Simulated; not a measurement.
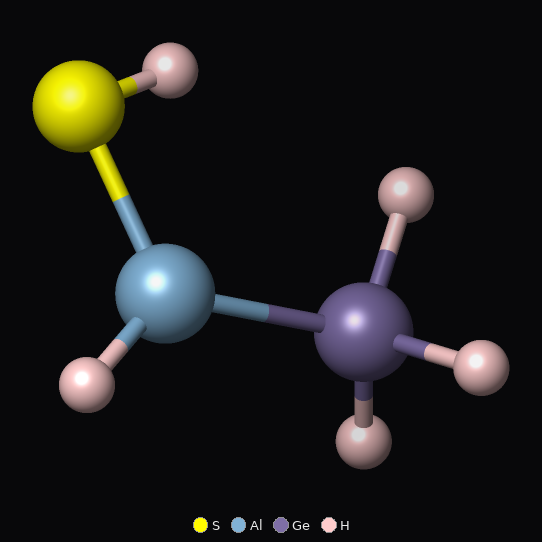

Geometry: atoms displaced at random (about 0.09 Å) from a stationary point of PBE0-D4. Program: an electronic-structure code.

At this fixed geometry, give dipole (D) at these levels: PBE-D4/def2-TZVPP; PBE0-D4/def2-TZVPP; RHF-CCSD(T) (core and filled d shells frozen)/def2-TZVPP; r2SCAN-D4/def2-TZVPP; ωB97M-V/def2-TZVPP.

```tsv
level	dipole (D)
PBE-D4/def2-TZVPP	0.77
PBE0-D4/def2-TZVPP	0.90
RHF-CCSD(T) (core and filled d shells frozen)/def2-TZVPP	0.87
r2SCAN-D4/def2-TZVPP	0.83
ωB97M-V/def2-TZVPP	0.85
```

Cost: 5 timed runs behind this (inputs of 8 atoms) needed 2.9 s to 2.2 min of wall time each (median 6 s), on 2 threads (processor not recorded). The program was a development build.
